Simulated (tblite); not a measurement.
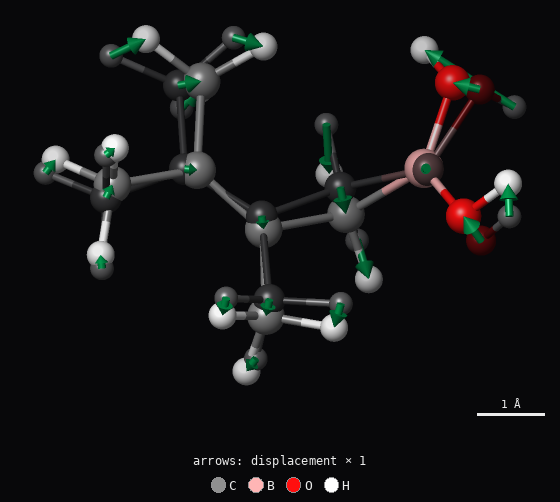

This is a relaxation of C6H13BO2. The starting structure is drawn faded, the final one solid; green arrows show the displacements, at their true length. The two geometries are superimposed by the best rigid fit.

The picture is a ball-and-stick view, seen at a tilt.

The calculation used GFN2-xTB geometry optimisation, gas phase (tblite). 

**Describe the change and its energy.**

An H atom moves most after the best rigid fit: 1.60 Å. Largest moves by element: H 1.60 Å, O 0.52 Å, C 0.42 Å, B 0.13 Å. Near-neighbour distances that change, for instance: B–O 1.470 → 1.349 Å, B–O 1.463 → 1.363 Å, C–H 1.143 → 1.089 Å, H–O 1.003 → 0.955 Å. Among the angles between lasting bonds that change: B–O–H 104.1° → 116.5°, C–C–H 104.9° → 111.2°, C–B–O 117.6° → 123.6°. Among other motions, groups turn about B–O by about 90°, B–O by about 40°, C–C by about 30°. Over 144 geometry steps the energy falls by 167.1 kJ/mol. Cost: 1.8 s on 1 thread of Arm Neoverse N1 (shared host).
